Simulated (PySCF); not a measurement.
C2H8OSi

```yaml
atoms:
  - { symbol: O, position_ang: [-1.3749, 0.8332, 0.8980] }
  - { symbol: C, position_ang: [-1.0321, -0.5067, 0.6477] }
  - { symbol: C, position_ang: [-0.0203, -0.6526, -0.4822] }
  - { symbol: Si, position_ang: [1.4082, 0.5835, -0.3362] }
  - { symbol: H, position_ang: [-1.7819, 1.1937, 0.1026] }
  - { symbol: H, position_ang: [-1.9309, -1.1242, 0.4488] }
  - { symbol: H, position_ang: [-0.5941, -0.8837, 1.5857] }
  - { symbol: H, position_ang: [-0.5042, -0.5019, -1.4647] }
  - { symbol: H, position_ang: [0.3882, -1.6771, -0.5022] }
  - { symbol: H, position_ang: [2.5120, 0.1686, -1.2583] }
  - { symbol: H, position_ang: [0.9931, 1.9645, -0.7256] }
  - { symbol: H, position_ang: [1.9382, 0.6020, 1.0606] }
```

Geometry: PBE0-D3(BJ)/def2-SVP.

Theory: PySCF 2.14.0, PBE0/pcSseg-2, SCF density, gas phase, non-relativistic.

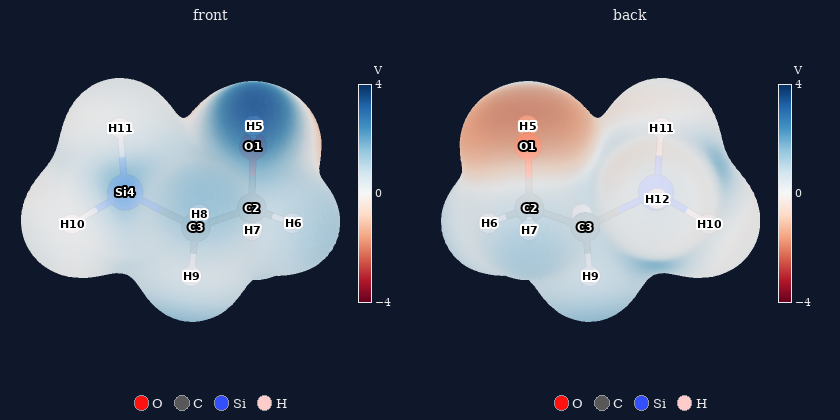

Figure 1. The molecular electrostatic potential painted on the density surface at 0.004 e/bohr³, seen from the front and from behind; the colour scale runs from red (negative) to blue (positive).

Question: Where is the surface potential most negative and most positive?

Answer: The most negative region (about −1.7 V, or −39 kcal/mol for a unit charge) lies over O1, the most positive (about +3.2 V, or +74 kcal/mol for a unit charge) over H5. O1 is a likely acceptor of a hydrogen bond.

Question: How polar is the molecule by this calculation?

Answer: Its dipole moment is 1.98 D.

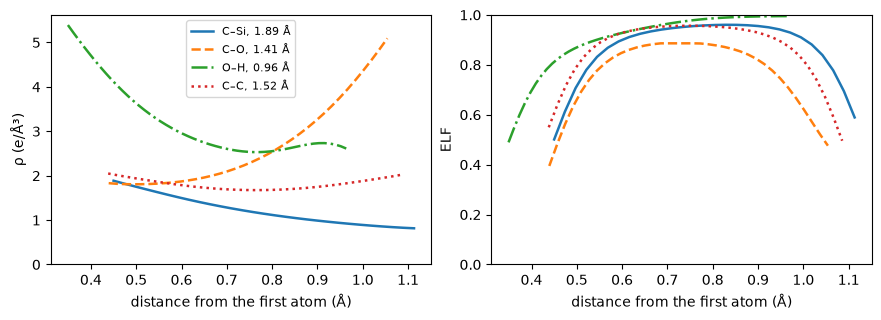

Figure 2. Electron density and electron localisation function along straight lines between neighbouring atoms. The curves leave out the atomic cores.

Question: What kind of bonding do the profiles show?

Answer: C–Si (1.89 Å): the density is about 0.94 e/Å³ at the midpoint; the ELF peaks at about 0.95 between the atoms, as expected for a shared electron pair.
C–O (1.41 Å): the density is about 2.1 e/Å³ at the midpoint, with its minimum of 1.8 e/Å³ about 0.5 Å from C; the ELF peaks at about 0.90 between the atoms (a shared but strongly polarised pair).
O–H (0.96 Å): the density is about 3.8 e/Å³ at the midpoint; the ELF climbs to about 1 towards the hydrogen, as it does in any bond to H (an ordinary covalent bond to hydrogen).
C–C (1.52 Å): the density is about 1.7 e/Å³ at the midpoint; the ELF peaks at about 0.95 between the atoms; localised, covalent bonding.

Time and hardware: the PBE0/pcSseg-2 NMR shielding run behind this (12 atoms in its input) took 32 s (wall time) on one thread of Arm Neoverse V2, with a peak memory of 1 GiB. The host was shared with other jobs, which can slow a run.
